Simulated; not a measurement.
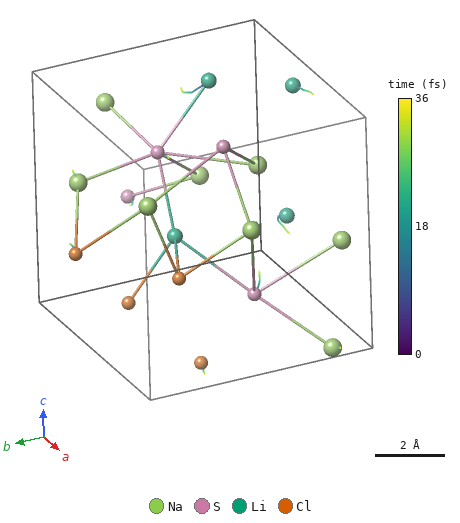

Molecular dynamics of an amorphous cell of composition Na2LiSCl (20 atoms in the cell), 36 fs long. Lines trace each atom's path, coloured by time; spheres stand at the starting positions. Seen from a free direction in the simulation cell.

Theory: DFT PBE+D3(BJ), scalar-relativistic, plane waves, PAW. Settings: plane-wave cutoff 320 eV; k-point mesh 1 × 1 × 1; Fermi-Dirac smearing 0.155 eV; volume 0.96 times that of the reference cell; set temperature 1800 K; time step 1.5 fs.

Question: What do the traces tell about the motion?

Answer: Root-mean-square distances from the starting positions over the second half, with the common drift of all atoms taken out: Li 0.52 Å, S 0.34 Å, Cl 0.26 Å, Na 0.26 Å. The run lasts only 36 fs, too short to tell vibration from diffusion. The mean temperature in the second half is 1895 K (standard deviation 221 K). The potential energy still changes at the end, so equilibrium isn't shown. The potential energy in the second half lies on average 95.6 meV per atom below the first frame. The mean pressure there is 5.6 GPa.

Limits of the set-up: the cutoff lies below the recommended one; the periodic images lie only 7.3 Å apart, so the values are limited by the cell's size.

Timing: the PBE+D3(BJ) dynamics run behind this (20 atoms in its input) took 11 s (wall time) on 2 threads of AMD EPYC 9R45 (Zen 5), with a peak memory of 0.53 GiB. Command: `dft run input.yaml --threads 2 --pin off --max-ram 5120MiB --backend cpu --events-out ev --progress --plain --runs-dir out`. The host was shared with other jobs. The program was a development build.
